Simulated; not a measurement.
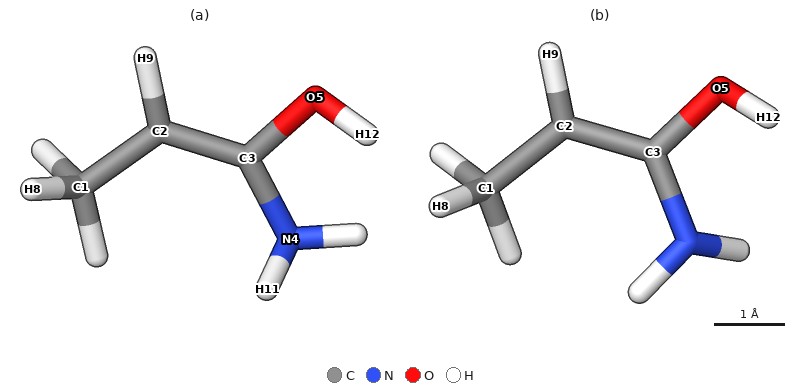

The structure of C3H7NO before (left) and after (right) a relaxation, at one scale.

A stick model, seen at a tilt.

The run was meant to prepare an end point of a later path (inversion) calculation, from a guessed geometry; whether the relaxed structure still is that end point isn't judged here.

Computed with RKS CAM-B3LYP-D4/def2-SVP. (no spin polarisation; force threshold 0.015 eV/Å; at most 40 steps)

What changed between the two?

An H atom moves most after the best rigid fit: 0.51 Å. Largest moves by element: H 0.51 Å, N 0.46 Å, C 0.19 Å, O 0.18 Å. Near-neighbour distances that change, for instance: C–H 1.173 → 1.102 Å, H–N 0.951 → 1.018 Å, H–N 1.074 → 1.013 Å, C–H 1.051 → 1.104 Å. Among the angles between lasting bonds that change: C–N–H 104.6° → 114.4°, C–C–N 133.3° → 126.9°, N–C–O 107.9° → 112.4°. Over 21 accepted moves (24 points after the start) the energy falls by 0.904 eV. The largest force component goes from 5.2 to 0.0057 eV/Å. The line search rejected the trial steps at points 8, 18, 21 of the run, counted from 0.

Cost: the CAM-B3LYP-D4/def2-SVP relaxation behind this (12 atoms in its input) needed 55 s on 2 threads of Intel Xeon Platinum 8488C (Sapphire Rapids), with a peak memory of 0.28 GiB. The host was shared with other jobs. The program was a development build.
